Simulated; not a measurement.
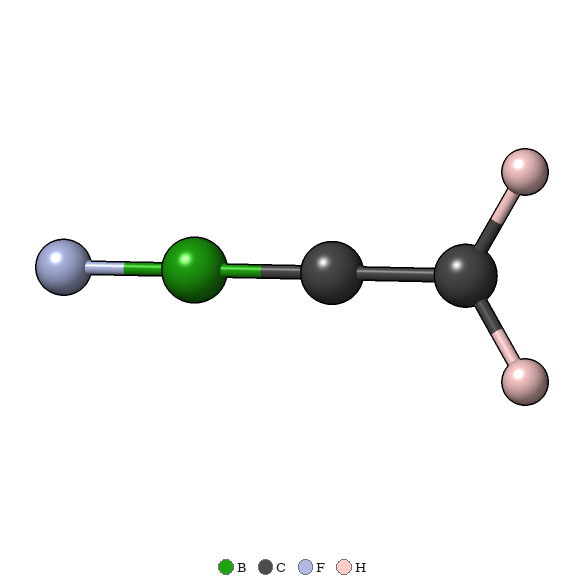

The picture shows a molecular structure as a ball-and-stick model. Every bond is drawn as one stick, whatever its order.

The computed structure is the end point of a PBE0-D4/def2-TZVP optimisation. No frequency run is at hand to confirm it as a minimum.

Count the atoms of each element.

C2H2BF, 6 atoms: 2 carbon, 2 hydrogen, 1 boron and 1 fluorine.

How many bonds of each kind are drawn?

2 C–H, 1 C–B, 1 C–C, 1 B–F. Sticks follow a distance rule.

The parts below concern this one geometry. Atoms keep their numbers from picture to picture.

### Shape

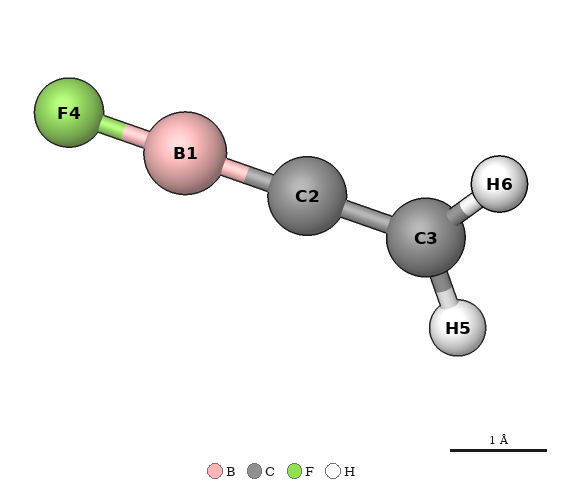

Numbered structure. No frequency run is at hand to confirm it as a minimum.

Describe the coordination of atom 2.

C2 has 2 neighbours (B1 at 1.35, C3 at 1.31 Å); the arrangement is linear.

How are the neighbours of atom 1 arranged?

B1 has 2 neighbours (C2 at 1.35, F4 at 1.29 Å); the arrangement is linear.

Describe the coordination of atom 3.

C3 has 3 neighbours (C2 at 1.31, H5 at 1.09, H6 at 1.09 Å); the arrangement is trigonal planar.

### Electronic properties

No frequency run is at hand to confirm it as a minimum. Method: RKS PBE0-D4/def2-TZVPP.

What is the HOMO energy (Kohn–Sham orbital)?

−6.15 eV.

Give the HOMO–LUMO gap at this level.

3.91 eV.

### Charges

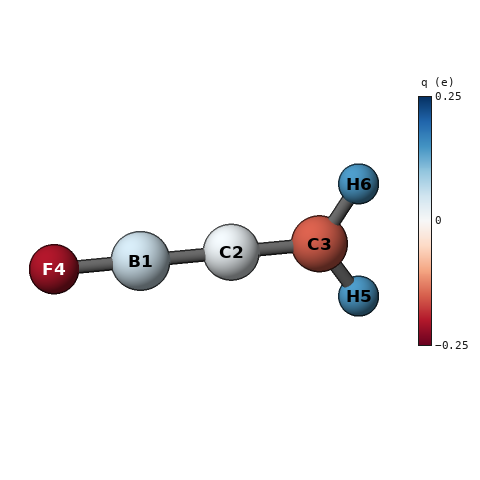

Atoms are coloured by their Mulliken charges. No frequency run is at hand to confirm it as a minimum. Properties computed with RKS PBE0-D4/def2-TZVP.

Which atom carries the highest charge (most positive or least negative)?

H5, H6 (0.14 e).

And the lowest?

F4 (−0.20 e).

Give the Mulliken charges atom by atom.

| atom | value (e) |
| --- | --- |
| B1 | 0.05 |
| C2 | 0.02 |
| C3 | −0.15 |
| F4 | −0.20 |
| H5 | 0.14 |
| H6 | 0.14 |

### Dipole moment

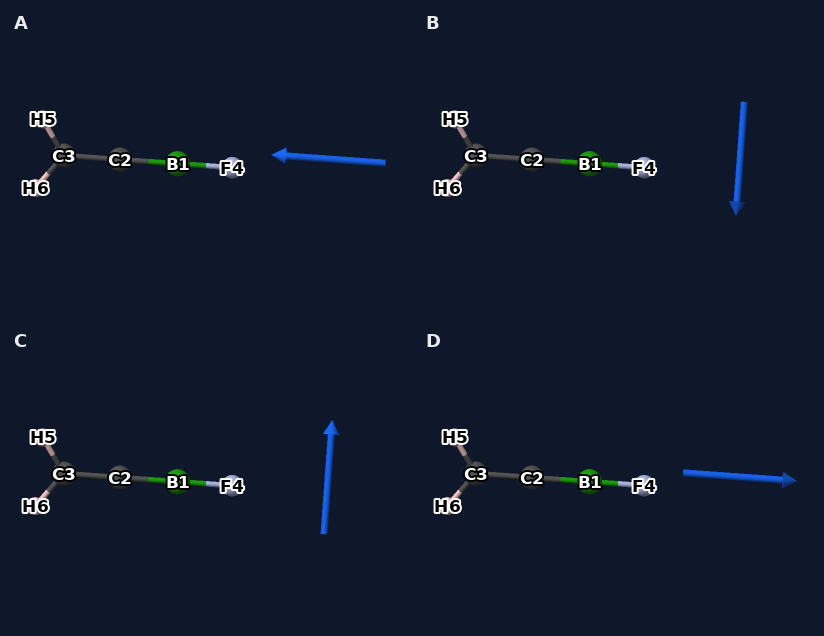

The same molecule four times, each with an arrow. No frequency run is at hand to confirm it as a minimum. Level of theory: RKS PBE0-D4/def2-TZVP.

Which arrow points along the dipole moment, from the negative to the positive end?

A. The dipole moment is 0.66 D; it points from the side of F4 to the side of H5, H6 (the outermost atoms at the two ends).

Mulliken values depend strongly on the basis set and can even reverse the polarity of a bond.

Wall time of the runs with 6 atoms in the input: PBE0-D4/def2-TZVPP, 2.1 s; PBE0-D4/def2-TZVP, 20 s. They ran on 2 threads of Intel Xeon Platinum 8259CL. Launch command: `dft run in.yaml --threads 2 --pin off --events-out ev --progress --plain --max-ram 4352MiB`. This isn't a like-for-like benchmark. The hosts were shared, and the program was a development build.
